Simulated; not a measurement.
**Tb⁴⁺ in [Kr] 4d10 4f8 5s2 5p5: an all-electron calculation**

Wanted: eigenvalues, radial structure and energy terms of the terbium ion Tb4+.

The numbers are computed with a radial shooting solver on a logarithmic mesh, Libxc functionals (Dirac Kohn-Sham, PBE, spin-unpolarised, spherical densities, finite nucleus; open shells are shared between the two j in proportion to 2j + 1), except any that are marked as measured or tabulated.

### Step 1. Starting point

```
element            : terbium (Z = 65)
charge             : +4
electrons          : 61
configuration      : [Kr] 4d10 4f8 5s2 5p5
nuclear rms radius : 5.06 fm
```

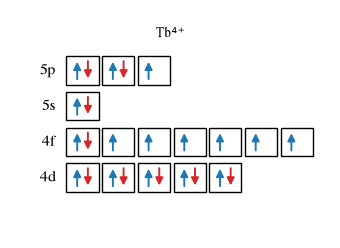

The shells outside the core, filled by Hund's rule for the drawing.

In the logs a row gives level, spin channel, occupation and eigenvalue; Etot, Ekin, Encl (electron-nucleus), Eh (Hartree) and Exc are energies, all in hartree; err is the last residual, it the number of iterations.

### Step 2. The calculation

The run's settings:

```text
Z 65
configuration [Kr] 4d10 4f8 5s2 5p5 6s0 5d0 6p0 5f0
relativity Dirac
functional pbe,pbe
spin unpolarised
j_filling average
nucleus finite rms 5.06 fm
c 137.035999084
```

Command:

```
$ python run_ks.py task.json out
```

This one command runs every case of the session in turn.

Output:

```text
1s1/2   1   2.0000       -1905.21705316
2s1/2   1   2.0000        -317.14708380
2p1/2   1   2.0000        -301.49257048
2p3/2   1   4.0000        -274.05699339
3s1/2   1   2.0000         -71.72889674
3p1/2   1   2.0000         -64.91729379
3p3/2   1   4.0000         -59.25369056
3d3/2   1   4.0000         -47.51247562
3d5/2   1   6.0000         -46.27693716
4s1/2   1   2.0000         -15.62151844
4p1/2   1   2.0000         -12.95036584
4p3/2   1   4.0000         -11.68614939
4d3/2   1   4.0000          -7.28373620
4d5/2   1   6.0000          -7.05454832
4f5/2   1   3.4286          -1.83672933
4f7/2   1   4.5714          -1.80489890
5s1/2   1   2.0000          -3.34492189
5p1/2   1   1.6667          -2.58410418
5p3/2   1   3.3333          -2.39592057
6s1/2   1   0.0000          -1.17757880
5d3/2   1   0.0000          -1.36472209
5d5/2   1   0.0000          -1.34355241
6p1/2   1   0.0000          -0.96520775
6p3/2   1   0.0000          -0.92364463
5f5/2   1   0.0000          -0.59803518
5f7/2   1   0.0000          -0.59637181
Etot -11714.165826075476
Ekin 12809.696760976094
Encl -28730.04378897714
Eh 4461.854403428723
Exc -255.67320150315396
err 3.12452222877285e-09
it 15
```

It took 0.16 s on 1 thread of Arm Neoverse V2, shared host; peak memory 0.23 GiB.

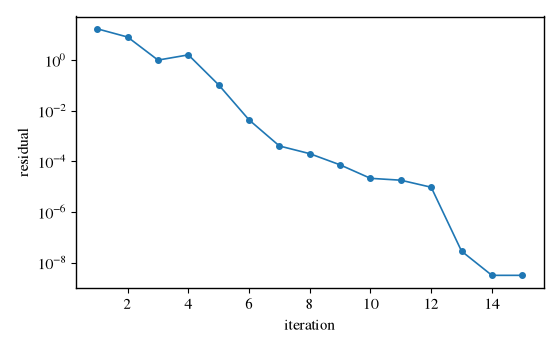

Residual of the self-consistent cycle.

### Step 3. Radial structure

Radial moments (bohr):

| level | occupation | energy (eV) | <r> | outermost maximum (interpolated) | 90 % within | nodes |
| --- | --- | --- | --- | --- | --- | --- |
| 1s1/2 | 2 | -51844 | 0.02151 | 0.0136 | 0.0389 | 0 |
| 2s1/2 | 2 | -8630.0 | 0.09096 | 0.0777 | 0.142 | 1 |
| 2p1/2 | 2 | -8204.0 | 0.07589 | 0.0586 | 0.125 | 0 |
| 2p3/2 | 4 | -7457.5 | 0.08284 | 0.0645 | 0.134 | 0 |
| 3s1/2 | 2 | -1951.8 | 0.2389 | 0.220 | 0.351 | 2 |
| 3p1/2 | 2 | -1766.5 | 0.2286 | 0.207 | 0.344 | 1 |
| 3p3/2 | 4 | -1612.4 | 0.2418 | 0.220 | 0.362 | 1 |
| 3d3/2 | 4 | -1292.9 | 0.2141 | 0.174 | 0.334 | 0 |
| 3d5/2 | 6 | -1259.3 | 0.2182 | 0.178 | 0.339 | 0 |
| 4s1/2 | 2 | -425.08 | 0.5410 | 0.505 | 0.777 | 3 |
| 4p1/2 | 2 | -352.40 | 0.5521 | 0.509 | 0.803 | 2 |
| 4p3/2 | 4 | -318.00 | 0.5820 | 0.535 | 0.847 | 2 |
| 4d3/2 | 4 | -198.20 | 0.6155 | 0.542 | 0.925 | 1 |
| 4d5/2 | 6 | -191.96 | 0.6260 | 0.550 | 0.940 | 1 |
| 5s1/2 | 2 | -91.020 | 1.283 | 1.17 | 1.84 | 4 |
| 5p1/2 | 1.66667 | -70.317 | 1.412 | 1.26 | 2.04 | 3 |
| 5p3/2 | 3.33333 | -65.196 | 1.491 | 1.33 | 2.16 | 3 |
| 4f5/2 | 3.42857 | -49.980 | 0.8054 | 0.547 | 1.36 | 0 |
| 4f7/2 | 4.57143 | -49.114 | 0.8152 | 0.552 | 1.38 | 0 |
| 5d3/2 | 0 | -37.136 | 1.949 | 1.67 | 2.89 | 2 |
| 5d5/2 | 0 | -36.560 | 1.979 | 1.70 | 2.93 | 2 |
| 6s1/2 | 0 | -32.044 | 2.835 | 2.68 | 3.98 | 5 |
| 6p1/2 | 0 | -26.265 | 3.178 | 3.01 | 4.48 | 4 |
| 6p3/2 | 0 | -25.134 | 3.302 | 3.13 | 4.65 | 4 |

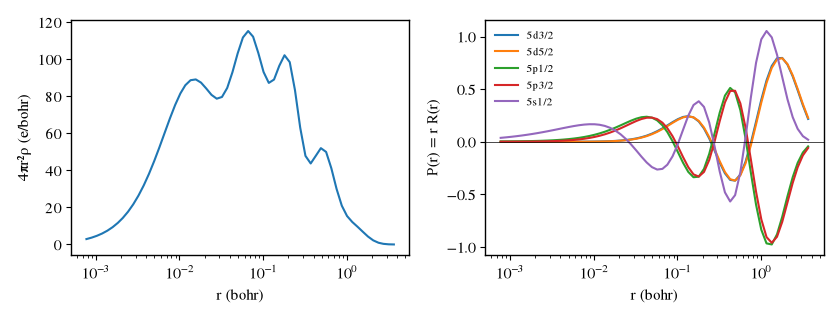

Radial density (left) and radial functions of outer levels (right).

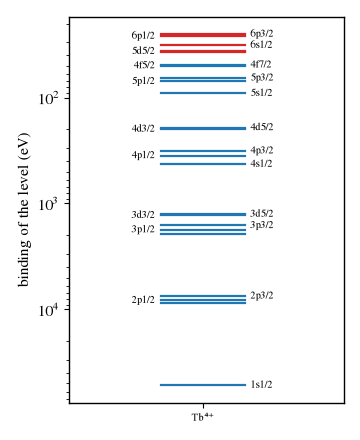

Level scheme on a logarithmic scale; filled levels blue, empty ones red.

Slater integrals of the outer shells (eV):

| integral | shells | value |
| --- | --- | --- |
| F0 | 4f7/2, 4f7/2 | 30.953 |
| F2 | 4f7/2, 4f7/2 | 14.618 |
| F4 | 4f7/2, 4f7/2 | 9.150 |
| F6 | 4f7/2, 4f7/2 | 6.576 |
| F0 | 4f7/2, 4f5/2 | 31.136 |
| F2 | 4f7/2, 4f5/2 | 14.709 |
| F4 | 4f7/2, 4f5/2 | 9.208 |
| F6 | 4f7/2, 4f5/2 | 6.619 |
| G0 | 4f7/2, 4f5/2 | 31.052 |
| G2 | 4f7/2, 4f5/2 | 14.675 |

X-ray form factor f at sin θ/λ (1/Å): 0.05: 60.44, 0.15: 56.40, 0.25: 50.24, 0.4: 41.19, 0.6: 32.22, 1: 21.37, 1.5: 15.46.

### Step 4. What came out

```
                        quantity                   value
                    total energy     -11714.1658 hartree
exchange-correlation share of it                  2.18 %
                            −T/E                  1.0935
          highest occupied level       4f7/2, -49.114 eV
    most extended occupied level  5p3/2, <r> = 1.49 bohr
 radius at density 0.001 e/bohr³               3.08 bohr
    maxima of the radial density                       4
```

5 principal shells are occupied and 4 maxima appear in the radial density; where shells overlap, one shows as a shoulder or not at all. −T/E is 1.094: with relativity the kinetic term as defined here no longer equals −E. This is not the tabulated ground configuration, so its levels and sizes aren't those of the ground state, and no measured value stands beside it.
